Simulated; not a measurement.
# States layer by layer in Sc/Cr(100)

The density of states of Sc/Cr(100), projected onto the atoms of each layer (PBE, 5 × 5 k-points in the plane). Symbols along the top name the layers, the dashed line is the Fermi level. The brightest or darkest 1 % of values share one colour.

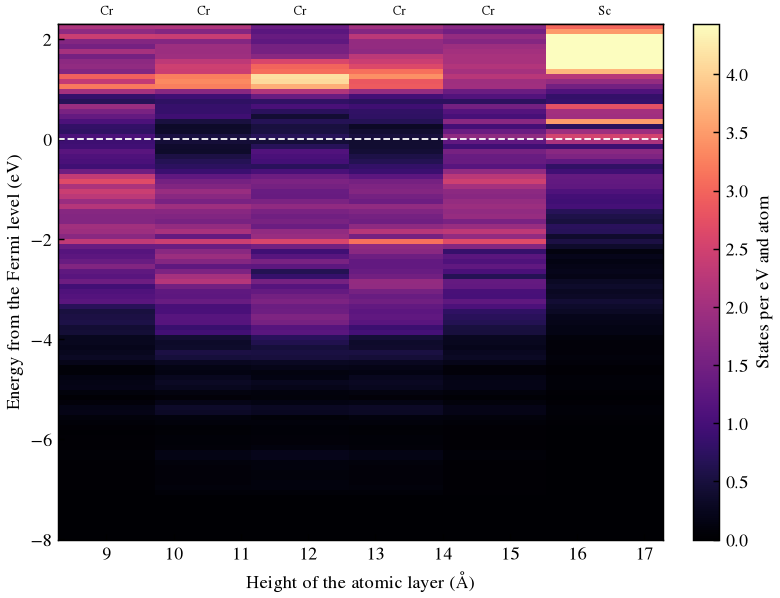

Within 1 eV of the Fermi level the Sc layer at 16.4 Å (one atom a cell, where full layers have four) has the most states, 1.57 per eV and atom, and the Cr layers at 10.4 and 13.3 Å the fewest, 0.81. There is one Sc atom to 33.2 Å² of surface. Sc sits on the upper face alone, in hollows; whether it would rather sit elsewhere isn't told here. The lower face is bare. Only some of the empty bands were computed, so the map stops below the last of them and may lack states near its top.

Measured cost: 13 min on 4 threads of Intel Xeon Platinum 8124M at 3.00GHz (Skylake/Cascade Lake), shared host (relaxation of atoms and DOS, PBE, spin-polarised, ScCr20, 21 atoms, k-mesh 5×5×1, cutoff 420 eV).
